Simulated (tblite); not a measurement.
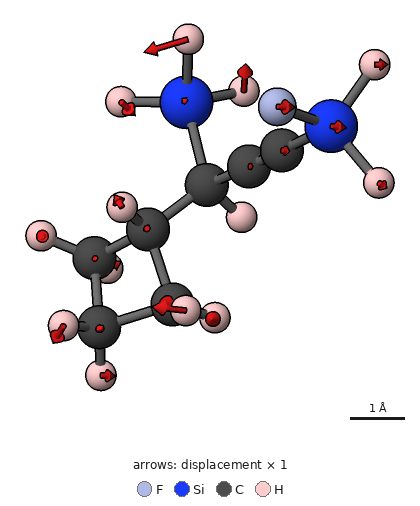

A relaxation of C7H13FSi2. The starting structure is drawn; red arrows show the displacements, at their true length. The two geometries are superimposed by the best rigid fit.

Style: ball-and-stick. Shown from a free direction.

The calculation used GFN2-xTB geometry optimisation, gas phase (tblite). 

Question: Which element moves most?

Answer: Hydrogen: up to 0.90 Å, against 0.44 Å for carbon.

Question: What did the optimiser do to the structure, and how much energy did it gain?

Answer: The largest move after the best rigid fit is that of an H atom, 0.90 Å. By element the largest moves are H 0.90 Å, C 0.44 Å, F 0.43 Å, Si 0.35 Å. Some distances before and after: C–Si 1.833 → 1.921 Å, F–Si 1.692 → 1.614 Å, C–C 1.460 → 1.527 Å, C–C 1.479 → 1.539 Å. Bond angles that change, for instance: H–C–H 118.9° → 108.8°, C–C–H 120.9° → 112.8°, H–C–H 116.5° → 108.5°. Among other motions, torsion angles change about C–Si by about 35°. Over 110 geometry steps the energy falls by 0.963 eV.

The GFN2-xTB geometry optimisation behind this (23 atoms in its input) took 2 s of wall time on one thread of Arm Neoverse N1, with a peak memory of 0.18 GiB. The host was shared with other jobs, which can slow a run.
